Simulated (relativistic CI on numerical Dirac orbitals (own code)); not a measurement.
```
atom Sc  Z=21  charge=3  electrons=18
nucleus A=45  rms_radius_fm=3.5459
hamiltonian dirac-coulomb  breit=on  qed=on  c_scale=1
orbitals kli  potential=per-configuration
slater_scale 0.8
correlation none
mixing on
configurations
  [Ne] 3s2 3p6
  [He] 2s2 2p5 3s2 3p6 3d
end
absorption L2,3 T=300 lorentz=0.4 gauss=0.3
crystal_field Oh 10Dq=4100
```

Multiplet model: relativistic Dirac–Coulomb–Breit theory, one configuration a step, Slater integrals scaled by 0.8, 300 K, Voigt broadening (Lorentzian 0.4 eV, Gaussian 0.3 eV full widths), computed with a radial Dirac CI code.

The L₂,₃ X-ray absorption spectrum that results:

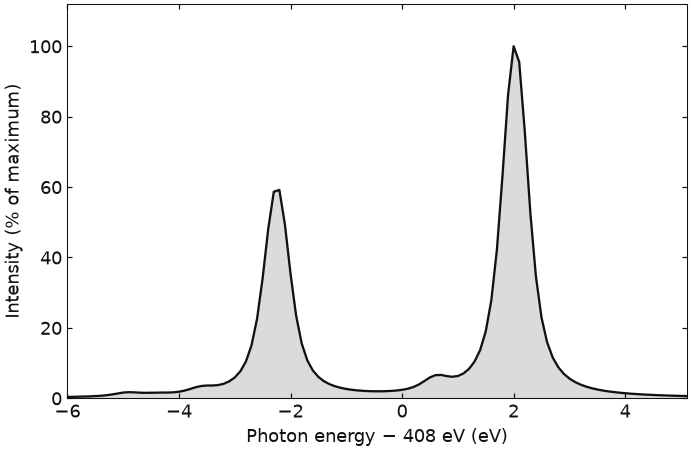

The main maxima lie at 405.8 eV (59) and 410.0 eV (100), heights in % of the largest; the centroid is at 408.3 eV. The lower edge holds 0.38 of the intensity (branching ratio, edges parted at 407 eV), and the core spin-orbit splitting of the orbitals is 4.88 eV. The ground state has S = 0.00.

Limits of the model: free-ion energies, so absolute edge positions are off by a few eV from solids.
